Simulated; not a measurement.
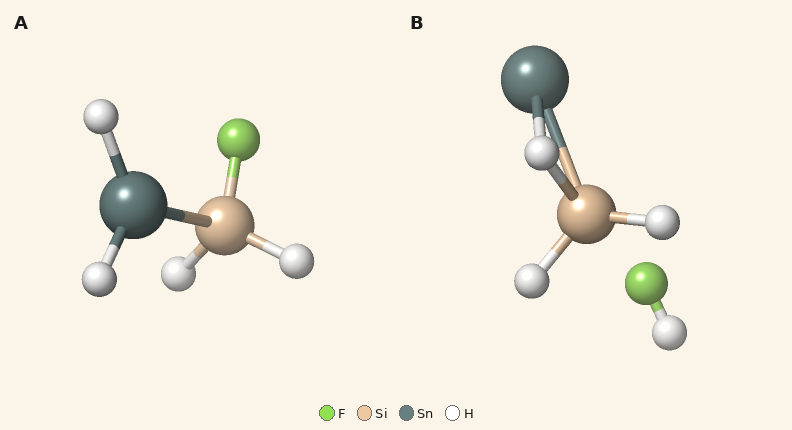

2 stationary structures of one formula. The species has charge +1 and is a spin singlet. Geometries: PBE0-D4/def2-TZVP. Electronic energies: RHF-CCSD(T) (frozen core)/def2-TZVPP, without zero-point energy. No frequency run is at hand to confirm each as a minimum. Each is one conformer, not always the lowest.

Rank them by energy, lowest first.

Answer. A is lowest (Cs); B lies 1.029 eV above it (Cs).

Give E(B) − E(A) in eV at these levels too: PBE0-D4/def2-TZVPP; ωB97M-V/def2-TZVPP; PBE0-D4/def2-TZVP; RHF-CCSD(T) (frozen core)/def2-TZVPP; B3LYP-D4/def2-TZVPP; r2SCAN-D4/def2-TZVPP; PBE-D4/def2-TZVPP.

```tsv
level	E(B) − E(A) (eV)
PBE0-D4/def2-TZVPP	+0.935
ωB97M-V/def2-TZVPP	+1.039
PBE0-D4/def2-TZVP	+0.982
RHF-CCSD(T) (frozen core)/def2-TZVPP	+1.029
B3LYP-D4/def2-TZVPP	+0.901
r2SCAN-D4/def2-TZVPP	+1.036
PBE-D4/def2-TZVPP	+0.751
```

Run times: 14 timed runs behind this (inputs of 7 atoms) needed 3.4 s to 2.5 min of wall time each (median 7.3 s), on 2 threads of Intel Xeon at 2.5 GHz. The hosts were shared, so the times are rough. The program was a development build.
